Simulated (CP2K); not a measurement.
# C2F4 (SMILES FC(F)=C(F)F) at AM1

Aim: the vertical ionisation energy of C2F4 at AM1, from 2 runs. 

The results are computed with CP2K 2026.2.

1 further run of the same task is left out (set aside as unsound or not needed).

## 1. Starting point

C2F4: 6 atoms, total charge 0, spin state singlet. As SMILES, `FC(F)=C(F)F`. The shape is that of a PBE0-D4/def2-TZVP optimisation.

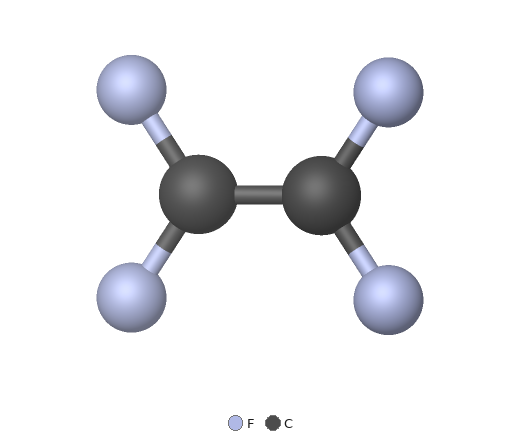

The structure, seen from a chosen angle (fluorine light blue, carbon dark grey).

## 2. The energy at AM1

Input file gas.inp:

```
&GLOBAL
  PROJECT_NAME gas
  RUN_TYPE ENERGY
  PRINT_LEVEL MEDIUM
&END GLOBAL
&FORCE_EVAL
  METHOD QS
  &DFT
    CHARGE 0
    MULTIPLICITY 1
    &QS
      METHOD AM1
      EPS_DEFAULT 1.0E-10
      &SE
        &COULOMB
          CUTOFF [angstrom] 50
          RC_RANGE [angstrom] 0
        &END COULOMB
        &EXCHANGE
          CUTOFF [angstrom] 50
          RC_RANGE [angstrom] 0
        &END EXCHANGE
      &END SE
    &END QS
    # no periodic images
    &POISSON
      PERIODIC NONE
      POISSON_SOLVER ANALYTIC
    &END POISSON
    &SCF
      SCF_GUESS ATOMIC
      EPS_SCF 1.0E-07
      MAX_SCF 40
      &OT ON
        MINIMIZER DIIS
        PRECONDITIONER FULL_ALL
      &END OT
      &OUTER_SCF
        EPS_SCF 1.0E-07
        MAX_SCF 5
      &END OUTER_SCF
    &END SCF
    # extra output
    &PRINT
      &MOMENTS
        PERIODIC F
        REFERENCE COM
        MAX_MOMENT 1
      &END MOMENTS
      &MO_CUBES
        NLUMO 3
        NHOMO -1
        WRITE_CUBE F
      &END MO_CUBES
      &HIRSHFELD OFF
      &END HIRSHFELD
    &END PRINT
  &END DFT
  &SUBSYS
    &CELL
      ABC [angstrom] 18.3 19 17.7
      PERIODIC NONE
    &END CELL
    &COORD
      UNIT bohr
      F      2.2094678    -2.1438943    -1.3379261
      C      0.3826695    -1.2098027     0.0485660
      F     -0.6377826    -2.8735175     1.5728191
      C     -0.3560244     1.1693625    -0.0776677
      F      0.6642387     2.8332664    -1.6017319
      F     -2.1830116     2.1034541     1.3088243
    &END COORD
    &TOPOLOGY
      &CENTER_COORDINATES
      &END CENTER_COORDINATES
    &END TOPOLOGY
  &END SUBSYS
&END FORCE_EVAL
```

Run with:

```console
OMP_NUM_THREADS=1 cp2k.psmp -i gas.inp > gas.out 2>&1
```

What it wrote, shortened:

```text
CP2K| version string:                                       CP2K version 2026.2
[...]
 GLOBAL| Method name                                                        CP2K
[...]
 GLOBAL| Run type                                                         ENERGY
[...]
                             - Atoms:                                          6
[...]
                             - Spherical basis functions:                     24
[...]
 Number of electrons:                                                         36
[...]
     1 OT DIIS     0.15E+00    0.0     0.37040338       -74.5594679105 -7.46E+01
[...]
    11 OT DIIS     0.15E+00    0.0     0.00000002       -80.7072026500 -9.81E-13
  *** SCF run converged in    11 steps ***
  Core-core repulsion energy [eV]:                           3272.84084615334586
  Core Hamiltonian energy [eV]:                             -3648.46140830803097
  Two-electron integral energy [eV]:                        -3641.06821828930606
  Electronic energy [eV]:                                   -5468.99551745268309
  Total energy [eV]:                                        -2196.15467129933813
  Atomic reference energy [eV]:                              2188.89149382940150
  Heat of formation [kcal/mol]:                              -167.49286472746596
[...]
 SE_DIPOLE| Moment [Debye]         -0.00031199       0.00018064       0.00020925
 SE_DIPOLE| Derivative [a.u.]       0.00000000       0.00000000       0.00000000
 *** WARNING in qs_scf_post_se.F:140 :: Printing of MO cube files not ***
 *** implemented for Semi-Empirical method.                           ***
 ENERGY| Total FORCE_EVAL ( QS ) energy [hartree]            -80.707202650048160
[...]
```

Run time: 0.66 s. Hardware: 1 thread of Arm Neoverse V1, shared host.

## 3. The doublet cation, same level

Input file run.inp:

```
&GLOBAL
   PROJECT_NAME run
   RUN_TYPE ENERGY
   PRINT_LEVEL MEDIUM
&END GLOBAL

&FORCE_EVAL
   METHOD QUICKSTEP
   &DFT
      CHARGE 1
      MULTIPLICITY 2
      UKS T
      &QS
         METHOD AM1
         EPS_DEFAULT 1.0E-10
         &SE
            &COULOMB
               CUTOFF [angstrom] 50
               RC_RANGE [angstrom] 0
            &END COULOMB
            &EXCHANGE
               CUTOFF [angstrom] 50
               RC_RANGE [angstrom] 0
            &END EXCHANGE
         &END SE
      &END QS
      &POISSON
         PERIODIC NONE
         POISSON_SOLVER ANALYTIC
      &END POISSON
      &SCF
         SCF_GUESS ATOMIC
         EPS_SCF 1.0E-07
         MAX_SCF 40
         &OT
            MINIMIZER DIIS
            PRECONDITIONER FULL_ALL
         &END OT
         &OUTER_SCF
            EPS_SCF 1.0E-07
            MAX_SCF 5
         &END OUTER_SCF
      &END SCF
      &PRINT
         &MOMENTS
            PERIODIC F
            REFERENCE COM
            MAX_MOMENT 1
         &END MOMENTS
         &MO_CUBES
            NLUMO 3
            NHOMO -1
            WRITE_CUBE F
         &END MO_CUBES
         &HIRSHFELD OFF
         &END HIRSHFELD
      &END PRINT
   &END DFT
   &SUBSYS
      &CELL
         ABC 18.3 19 17.7
         PERIODIC NONE
      &END CELL
      &COORD
         UNIT bohr
         F      2.2094678    -2.1438943    -1.3379261
         C      0.3826695    -1.2098027     0.0485660
         F     -0.6377826    -2.8735175     1.5728191
         C     -0.3560244     1.1693625    -0.0776677
         F      0.6642387     2.8332664    -1.6017319
         F     -2.1830116     2.1034541     1.3088243
      &END COORD
      &TOPOLOGY
         &CENTER_COORDINATES
         &END CENTER_COORDINATES
      &END TOPOLOGY
   &END SUBSYS
&END FORCE_EVAL
```

Run with:

```console
OMP_NUM_THREADS=1 cp2k.psmp -i run.inp -o run.out
```

What it wrote, shortened:

```text
CP2K| version string:                                       CP2K version 2026.2
[...]
 GLOBAL| Method name                                                        CP2K
[...]
 GLOBAL| Run type                                                         ENERGY
[...]
                             - Atoms:                                          6
[...]
                             - Spherical basis functions:                     24
[...]
 Number of electrons:                                                         18
[...]
     1 OT DIIS     0.15E+00    0.0     0.19121952       -74.0656383441 -7.41E+01
[...]
    18 OT DIIS     0.15E+00    0.0     0.00000009       -80.3386506163 -4.14E-12
  *** SCF run converged in    18 steps ***
  Core-core repulsion energy [eV]:                           3272.84084615334586
  Core Hamiltonian energy [eV]:                             -3575.54230488090207
  Two-electron integral energy [eV]:                        -3766.84880342028873
  Electronic energy [eV]:                                   -5458.96670659104620
  Total energy [eV]:                                        -2186.12586043770079
  Atomic reference energy [eV]:                              2188.89149382940150
  Heat of formation [kcal/mol]:                                63.77702616785540
[...]
 SE_DIPOLE| Moment [Debye]         -0.00043643       0.00019208       0.00029983
 SE_DIPOLE| Derivative [a.u.]       0.00000000       0.00000000       0.00000000
 *** WARNING in qs_scf_post_se.F:140 :: Printing of MO cube files not ***
 *** implemented for Semi-Empirical method.                           ***
 ENERGY| Total FORCE_EVAL ( QS ) energy [hartree]            -80.338650616292597
[...]
```

It took 1.2 s on 1 thread of Arm Neoverse V1, shared host.

## 4. Results

At AM1:

| quantity | value |
| --- | --- |
| singlet C2F4: total energy | -80.70720 Eh |
| singlet C2F4: dipole moment | 0.00 D |
| singlet C2F4: heat of formation | -167.5 kcal/mol |
| doublet cation: total energy | -80.33865 Eh |
| doublet cation: heat of formation | 63.8 kcal/mol |
| vertical ionisation energy (to the doublet cation) | 10.029 eV |

**Reading.** Removing an electron at fixed nuclei costs 10.03 eV (231 kcal/mol).
